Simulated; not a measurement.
# C3H9O3Si (charge −1): what the fields show

Input

```
crystal:
  periodic: [false, false, false]
  atoms:
    - {symbol: C, position_ang: [0.524002, 0.563159, -1.774818]}
    - {symbol: C, position_ang: [-0.639124, -0.368629, -1.469985]}
    - {symbol: O, position_ang: [-1.019403, -1.150903, -2.333277]}
    - {symbol: O, position_ang: [-1.180048, -0.271687, -0.304220]}
    - {symbol: H, position_ang: [0.140035, 1.577897, -1.908475]}
    - {symbol: H, position_ang: [1.022867, 0.239241, -2.687600]}
    - {symbol: H, position_ang: [1.231235, 0.605254, -0.943293]}
    - {symbol: C, position_ang: [0.828958, -1.332203, 1.199275]}
    - {symbol: O, position_ang: [0.562860, -0.014811, 1.568363]}
    - {symbol: Si, position_ang: [-0.800355, 0.911978, 1.169031]}
    - {symbol: H, position_ang: [-0.055745, -1.976293, 1.259671]}
    - {symbol: H, position_ang: [1.595221, -1.728801, 1.878237]}
    - {symbol: H, position_ang: [1.216221, -1.418753, 0.174552]}
    - {symbol: H, position_ang: [-0.469248, 1.853323, 2.350644]}
    - {symbol: H, position_ang: [-2.148980, 0.481004, 1.667692]}
    - {symbol: H, position_ang: [-0.808494, 2.030323, 0.154206]}
basis:
  gaussian: {orbitals: "def2-TZVPPD.json"}
total_charge: -1
hamiltonian: {xc: pbe0, dispersion: d4}
output: {orbitals: {seedname: orbitals}}
```

Run with:

```sh
dft run in.yaml --threads 2 --pin off --events-out ev --progress --plain --max-ram 22528MiB --backend cuda --devices 0, --max-vram 18GiB
```

Geometry: PBE0-D4/def2-TZVPD.

These are results of RKS PBE0-D4/def2-TZVPPD, not measurements.

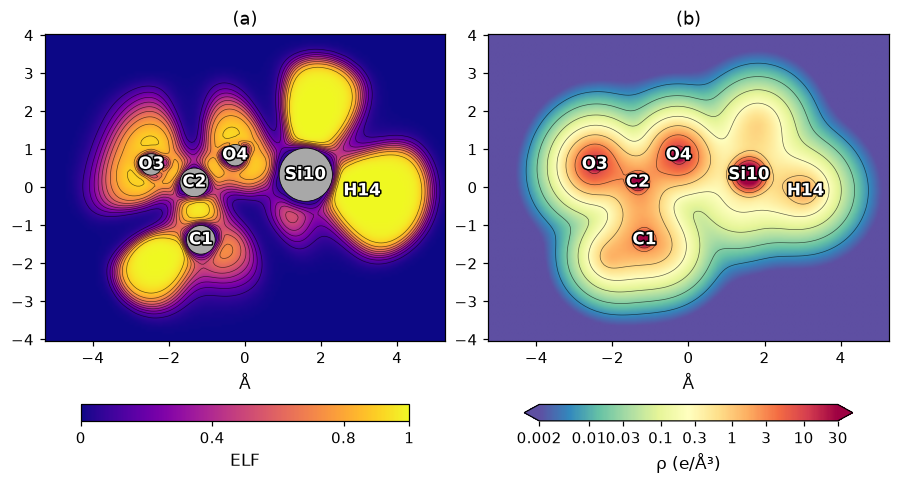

Figure 1. (a) ELF; (b) total electron density on the plane of atoms C2, O4 and Si10. Grey discs cover the atomic cores in the ELF map.

**What do the fields say about this system?**

- Atoms in the plane: C, O, Si and H.
- C–O (1.23 Å): ρ is about 3.3 e/Å³ halfway; the ELF peaks at about 0.85 between the atoms: a multiple bond.
- C–C (1.52 Å): ρ is about 1.7 e/Å³ halfway; the ELF peaks at about 0.95 between the atoms, as expected for a covalent bond.
- C–O (1.29 Å): ρ is about 2.8 e/Å³ halfway; the ELF peaks at about 0.85 between the atoms, as expected for a short, strongly polar bond.
- Si–O (1.93 Å): ρ is about 0.62 e/Å³ halfway; the ELF peaks at about 0.90 in the valence shell of O, 0.6 Å from its nucleus, and is about 0.65 at the midpoint.
- The ELF also peaks beside O3 and O4, away from the bonds: lone-pair regions.

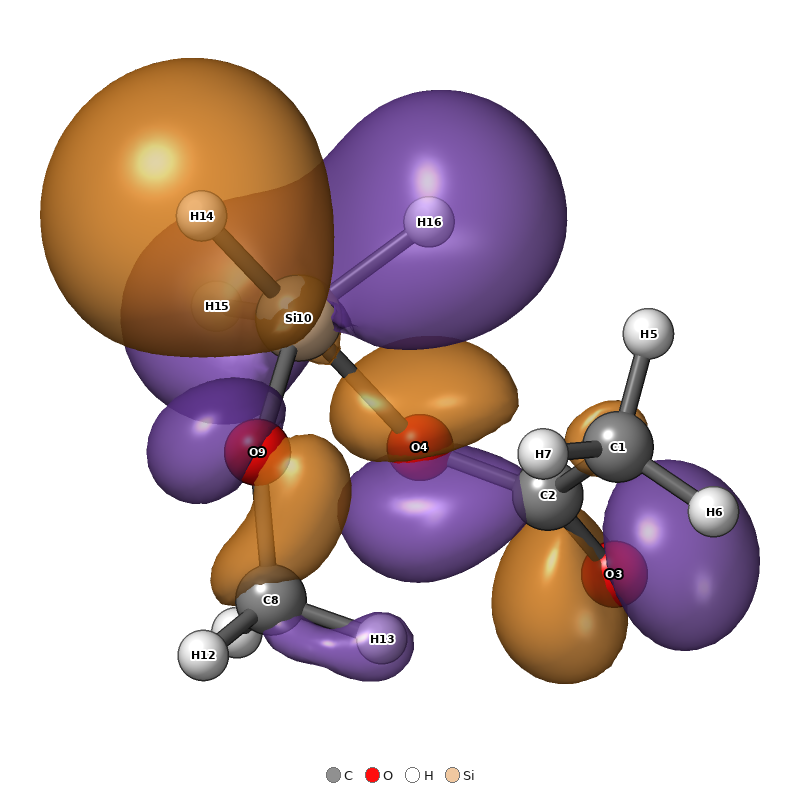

Figure 2. The HOMO at ±0.06 Å⁻³ᐟ² (orange and purple are the two phases), seen at a tilt.

**Where does this orbital lie, and at what energy?**

Its weight (Hirshfeld) is mainly on H14 (about 30 %), Si10 (about 25 %), H16 (about 10 %), O3 (about 10 %) and O4 (about 10 %). Its energy is −2.49 eV.

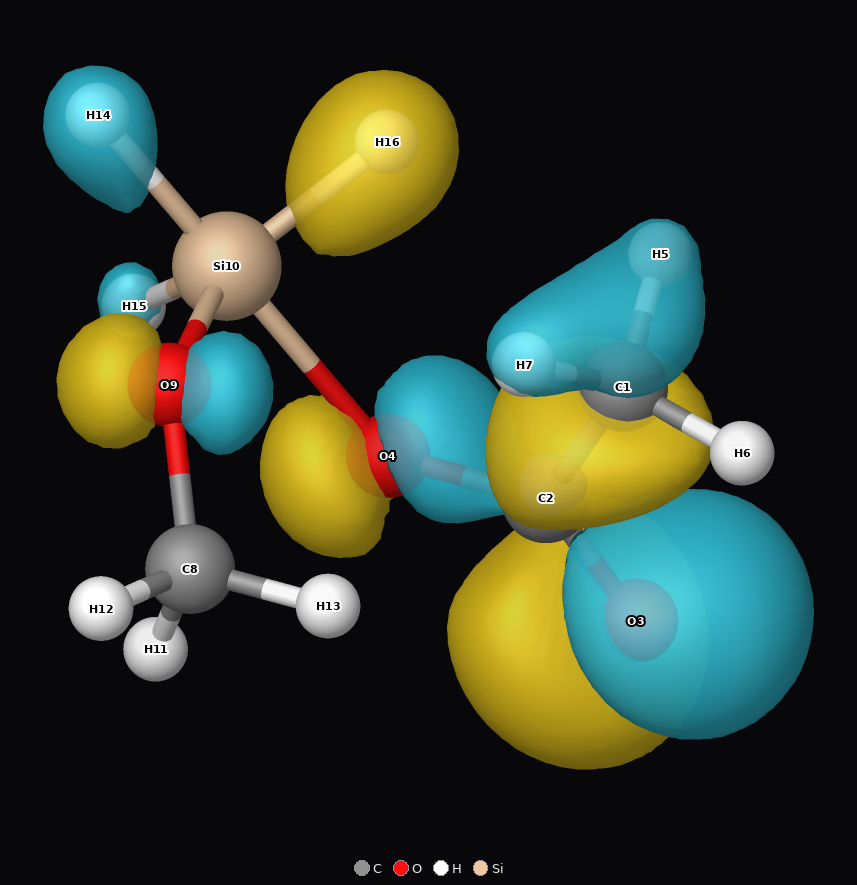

Figure 3. The HOMO−1 at ±0.1 Å⁻³ᐟ² (yellow and cyan are the two phases), seen at a tilt.

**Describe this orbital and give its energy.**

Its weight (Hirshfeld) is mainly on O3 (about 60 %), C2 (about 10 %), C1 (about 10 %) and O4 (about 10 %). Its energy is −3.08 eV.

Run time: the PBE0-D4/def2-TZVPPD run behind this (16 atoms in its input) took 4 s (wall time) on one NVIDIA H100 GPU, with 2 threads of AMD EPYC 7R13. The host and GPU were shared, and the program was a development build.
